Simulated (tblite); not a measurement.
## Geometry relaxation, with input and output: GeF4 (charge +1)

System: GeF4, charge +1, multiplicity 2.
Method: GFN2-xTB geometry optimisation, gas phase (tblite 0.8.0).

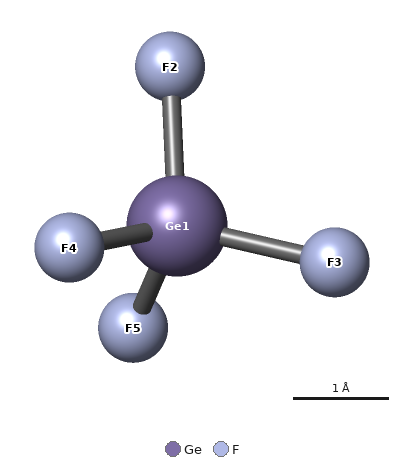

**Figure 1.** The structure as given in the input (ball-and-stick view, seen at a tilt; atoms are numbered from 1 in the order of the input). Sticks mark near contacts.

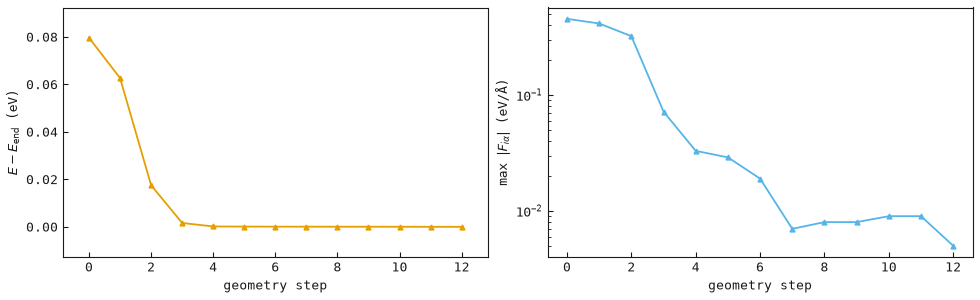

**Figure 2.** Progress of the relaxation, step by step (steps are counted from 0).

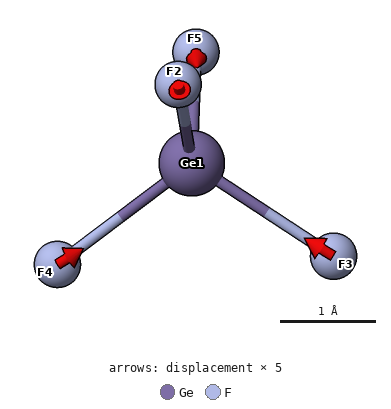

**Figure 3.** The starting structure with the displacements as red arrows, magnified 5 times (ball-and-stick view, seen at a tilt). The two geometries are laid on each other by the best rigid fit. F3 moves most after the best rigid fit: 0.075 Å. Largest moves by element: F 0.075 Å, Ge 0.010 Å. Among the contacts that change: Ge1–F3 1.785 → 1.709 Å, Ge1–F2 1.764 → 1.708 Å, Ge1–F5 1.753 → 1.708 Å. After 12 geometry steps the energy has fallen by 0.080 eV. The largest force component goes from 0.46 to 0.005 eV/Å. (Atoms are counted from 1 in the order of the input.)

The input and output of the run follow.

### Input
```
{"job": {"kind": "relax", "xc": "GFN2-xTB", "basis": "xTB"}, "charge": 1, "multiplicity": 2}
Ge    -0.283538    -0.797301    -0.461059
F     -1.136255    -0.085003    -1.831539
F      1.033421    -1.843813    -1.057335
F      0.400838     0.509133     0.544245
F     -1.394495    -1.740058     0.513555
```

The first line tells a small driver script what to run in tblite; the rest is the geometry in Å.

Launch command:
```bash
OMP_NUM_THREADS=1 python <driver script> task.json out
```

### What the program printed
```
step      E/eV     max force
  0    -552.07525    0.625
  1    -552.09224    0.570
  2    -552.13738    0.443
  3    -552.15327    0.100
  4    -552.15474    0.036
  5    -552.15480    0.031
  6    -552.15483    0.020
  7    -552.15484    0.008
  8    -552.15485    0.009
  9    -552.15486    0.011
 10    -552.15487    0.013
 11    -552.15489    0.011
 12    -552.15490    0.006
```

### Trajectory as extended XYZ (Å, eV, eV/Å), 13 frames, from step=0 to step=12
```
5
Properties=species:S:1:pos:R:3:forces:R:3 step=0 energy=-552.07525
Ge   -0.2835   -0.7973   -0.4611    0.1360   0.0490  -0.0090
F    -1.1363   -0.0850   -1.8315    0.2580  -0.2060   0.3940
F     1.0334   -1.8438   -1.0573   -0.4560   0.3720   0.2090
F     0.4008    0.5091    0.5442   -0.2240  -0.4480  -0.3480
F    -1.3945   -1.7401    0.5136    0.2860   0.2340  -0.2450
5
Properties=species:S:1:pos:R:3:forces:R:3 step=1 energy=-552.09224
Ge   -0.2816   -0.7966   -0.4612    0.1230   0.0430  -0.0060
F    -1.1326   -0.0879   -1.8259    0.2340  -0.1870   0.3570
F     1.0269   -1.8385   -1.0544   -0.4160   0.3390   0.1910
F     0.3976    0.5027    0.5393   -0.2030  -0.4080  -0.3180
F    -1.3904   -1.7367    0.5100    0.2610   0.2130  -0.2240
5
Properties=species:S:1:pos:R:3:forces:R:3 step=2 energy=-552.13738
Ge   -0.2620   -0.7897   -0.4622   -0.2620  -0.0740   0.0260
F    -1.0952   -0.1179   -1.7688   -0.1310   0.1000  -0.2050
F     0.9605   -1.7843   -1.0239    0.3220  -0.2650  -0.1490
F     0.3652    0.4375    0.4885    0.1680   0.3230   0.2500
F    -1.3486   -1.7027    0.4743   -0.0960  -0.0830   0.0780
5
Properties=species:S:1:pos:R:3:forces:R:3 step=3 energy=-552.15327
Ge   -0.2715   -0.7929   -0.4616   -0.0080  -0.0020   0.0100
F    -1.1102   -0.1059   -1.7918    0.0460  -0.0370   0.0650
F     0.9879   -1.8067   -1.0365   -0.0720   0.0600   0.0330
F     0.3787    0.4645    0.5095   -0.0280  -0.0680  -0.0540
F    -1.3650   -1.7160    0.4882    0.0620   0.0460  -0.0540
5
Properties=species:S:1:pos:R:3:forces:R:3 step=4 energy=-552.15474
Ge   -0.2704   -0.7925   -0.4615   -0.0330  -0.0090   0.0110
F    -1.1069   -0.1085   -1.7869    0.0120  -0.0090   0.0120
F     0.9823   -1.8021   -1.0339   -0.0070   0.0070   0.0030
F     0.3761    0.4591    0.5053    0.0050  -0.0030  -0.0040
F    -1.3612   -1.7130    0.4849    0.0240   0.0150  -0.0210
5
Properties=species:S:1:pos:R:3:forces:R:3 step=5 energy=-552.15480
Ge   -0.2707   -0.7926   -0.4613   -0.0290  -0.0070   0.0090
F    -1.1062   -0.1090   -1.7859    0.0040  -0.0030   0.0000
F     0.9814   -1.8013   -1.0335    0.0030  -0.0010  -0.0010
F     0.3758    0.4582    0.5046    0.0100   0.0060   0.0030
F    -1.3602   -1.7123    0.4841    0.0110   0.0050  -0.0110
5
Properties=species:S:1:pos:R:3:forces:R:3 step=6 energy=-552.15483
Ge   -0.2713   -0.7927   -0.4611   -0.0190  -0.0030   0.0060
F    -1.1060   -0.1092   -1.7857    0.0020  -0.0010  -0.0040
F     0.9812   -1.8012   -1.0334    0.0030   0.0000  -0.0010
F     0.3759    0.4581    0.5045    0.0090   0.0060   0.0030
F    -1.3598   -1.7121    0.4837    0.0040  -0.0020  -0.0040
5
Properties=species:S:1:pos:R:3:forces:R:3 step=7 energy=-552.15484
Ge   -0.2723   -0.7929   -0.4608   -0.0040   0.0030   0.0030
F    -1.1059   -0.1093   -1.7858    0.0020   0.0000  -0.0050
F     0.9813   -1.8011   -1.0335   -0.0020   0.0040   0.0010
F     0.3762    0.4583    0.5046    0.0070   0.0010  -0.0010
F    -1.3595   -1.7120    0.4834   -0.0030  -0.0070   0.0020
5
Properties=species:S:1:pos:R:3:forces:R:3 step=8 energy=-552.15485
Ge   -0.2725   -0.7929   -0.4607   -0.0010   0.0040   0.0020
F    -1.1058   -0.1093   -1.7860    0.0020  -0.0010  -0.0040
F     0.9814   -1.8011   -1.0335   -0.0030   0.0050   0.0020
F     0.3765    0.4585    0.5046    0.0060  -0.0010  -0.0030
F    -1.3595   -1.7121    0.4834   -0.0040  -0.0080   0.0030
5
Properties=species:S:1:pos:R:3:forces:R:3 step=9 energy=-552.15486
Ge   -0.2732   -0.7928   -0.4604    0.0040   0.0050   0.0010
F    -1.1057   -0.1094   -1.7864    0.0030  -0.0010  -0.0020
F     0.9814   -1.8009   -1.0335   -0.0060   0.0080   0.0030
F     0.3771    0.4587    0.5046    0.0030  -0.0040  -0.0050
F    -1.3596   -1.7126    0.4835   -0.0040  -0.0080   0.0030
5
Properties=species:S:1:pos:R:3:forces:R:3 step=10 energy=-552.15487
Ge   -0.2742   -0.7926   -0.4599    0.0080   0.0060   0.0000
F    -1.1054   -0.1095   -1.7870    0.0030  -0.0020   0.0000
F     0.9812   -1.8003   -1.0333   -0.0080   0.0090   0.0040
F     0.3782    0.4589    0.5045    0.0010  -0.0070  -0.0070
F    -1.3598   -1.7136    0.4836   -0.0040  -0.0060   0.0030
5
Properties=species:S:1:pos:R:3:forces:R:3 step=11 energy=-552.15489
Ge   -0.2755   -0.7920   -0.4590    0.0090   0.0050  -0.0010
F    -1.1047   -0.1098   -1.7880    0.0020  -0.0020   0.0020
F     0.9805   -1.7990   -1.0328   -0.0070   0.0070   0.0040
F     0.3799    0.4589    0.5040   -0.0020  -0.0080  -0.0070
F    -1.3601   -1.7151    0.4837   -0.0020  -0.0030   0.0010
5
Properties=species:S:1:pos:R:3:forces:R:3 step=12 energy=-552.15490
Ge   -0.2763   -0.7915   -0.4584    0.0050   0.0020  -0.0010
F    -1.1042   -0.1101   -1.7885    0.0000  -0.0010   0.0020
F     0.9797   -1.7979   -1.0324   -0.0030   0.0030   0.0020
F     0.3810    0.4587    0.5034   -0.0010  -0.0040  -0.0040
F    -1.3603   -1.7162    0.4837   -0.0010   0.0000   0.0000
```

### Key numbers

```csv
quantity,value
outcome,converged
total energy,−552.1549 eV
hardware,"1 CPU thread, shared host"
peak memory,0.18 GiB
```

Time and hardware: the GFN2-xTB geometry optimisation behind this (5 atoms in its input) needed 0.32 s of wall time on one thread of Arm Neoverse N1. The machine was shared with other jobs.
